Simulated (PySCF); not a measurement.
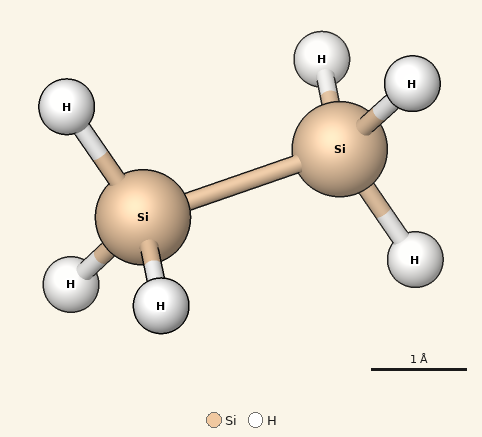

*The structure (ball-and-stick view, seen at a tilt).*

Bond lengths as drawn: H–Si 1.49 Å and Si–Si 2.34 Å.

## Frequency calculation, with input and output: Si2H6

System: Si2H6.
Method: RKS PBE0-D4/def2-TZVP, density fitting (PySCF 2.14.0).

The geometry comes from this level: PBE0-D4/def2-TZVP.

## The input
```python
import json, numpy as np
from pyscf import gto, scf, dft, mp, cc
EV, BOHR = 27.211386245988, 0.529177210903
mol = gto.M(atom="""
Si -1.242532 -0.237220 0.099996
H -0.937986 -1.210946 -0.982698
H -2.245127 0.738304 -0.406161
H -1.833277 -0.974035 1.249350
Si 0.704359 0.874141 0.765720
H 0.399842 1.833301 1.861443
H 1.713865 -0.102716 1.255215
H 1.285369 1.627097 -0.378213
""", basis="def2-tzvp", charge=0, spin=0, max_memory=8670, verbose=0)
def mean_field(mol, dm=None):
    mf = dft.RKS(mol, xc="pbe0").density_fit()
    mf.conv_tol = 1e-9; mf.grids.level = 4
    mf.kernel(dm0=dm)
    if not mf.converged: mf = mf.newton().run(mf.mo_coeff, mf.mo_occ)
    assert mf.converged
    return mf
def d4(mol):
    from pyscf.dispersion.dftd4 import DFTD4Dispersion
    real = gto.M(atom=[(mol.atom_pure_symbol(i), mol.atom_coord(i)) for i in range(8)], unit='B', charge=mol.charge, spin=None, basis='def2-svp', verbose=0)
    r = DFTD4Dispersion(real, xc="pbe0", atm=True).get_dispersion(grad=True); return r["energy"], r["gradient"]
def energy_and_gradient(mol, dm=None):
    mf = mean_field(mol, dm); e, g = d4(mol)
    return mf, (mf.e_tot + e) * EV, (mf.nuc_grad_method().kernel()[:8] + g) * EV / BOHR
out = {}
from pyscf.hessian import thermo
mf = mean_field(mol); n = mol.natm; h = mf.Hessian().kernel(); x0 = mol.atom_coords()
for i in range(n):
    for a in range(3):
        g = []
        for s in (1, -1):
            x = x0.copy(); x[i, a] += s * 0.005; g.append(d4(mol.set_geom_(x, unit='B', inplace=False))[1])
        h[i, :, a, :] += (g[0] - g[1]) / 0.01
for i in range(n): h[i, i] -= h[i].sum(0)  # translational sum rule: the analytic Hessian lacks the grid's response
w = thermo.harmonic_analysis(mol, h, imaginary_freq=False)['freq_wavenumber']; r = w[w > 0] * 1.239842e-4; T = [298.15, 498.15, 698.15, 898.15]
print("Vibrations: " + " ".join(f"{a:.2f}" for a in w) + f" cm⁻¹, zero-point energy {r.sum() / 2:.6f} eV")
A = [r.sum() / 2 + 8.617333e-5 * t * np.log(1 - np.exp(-r / 8.617333e-5 / t)).sum() for t in T]
out.update(energy=(mf.e_tot + d4(mol)[0]) * EV, converged=True, hessian=(h.transpose(0, 2, 1, 3).reshape(3 * n, -1) * EV / BOHR**2).round(5).tolist(), temperatures=T, free_energy=A)
out['s2'] = mf.spin_square()[0]; out['nelec'] = mol.nelec
print(f"Total energy {out['energy']:.6f} eV, <S^2> {out['s2']:.4f}")
json.dump(out, open("out.json", "w"), default=float)
```

Launch command:
```bash
OMP_NUM_THREADS=4 python run.py
```

## Log
```
Vibrations: 134.79 361.56 361.59 432.40 624.99 625.07 836.21 909.36 931.26 931.44 945.42 945.59 2210.93 2218.41 2220.54 2220.82 2230.28 2230.55 cm⁻¹, zero-point energy 1.324847 eV
Total energy -15846.342015 eV, <S^2> 0.0000
```

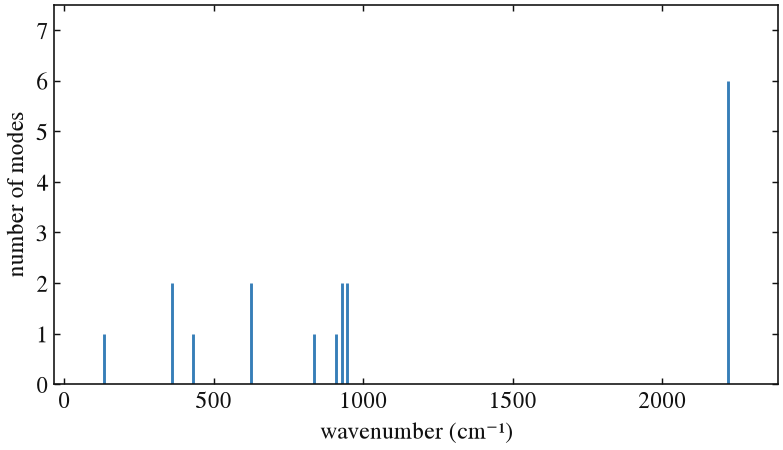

*Harmonic vibrational wavenumbers from the force constants; neighbouring modes closer than 10 cm⁻¹ are counted in one stick.*

18 modes from 135 to 2231 cm⁻¹, none imaginary.

## Key numbers

```tsv
quantity	value
outcome	converged
total energy	−15846.3420 eV
hardware	4 threads of Intel Xeon @ 2.50GHz, 180 GiB of memory available, shared host
wall time	2.7 min (CPU time 8.1 min)
peak memory	1.5 GiB
```
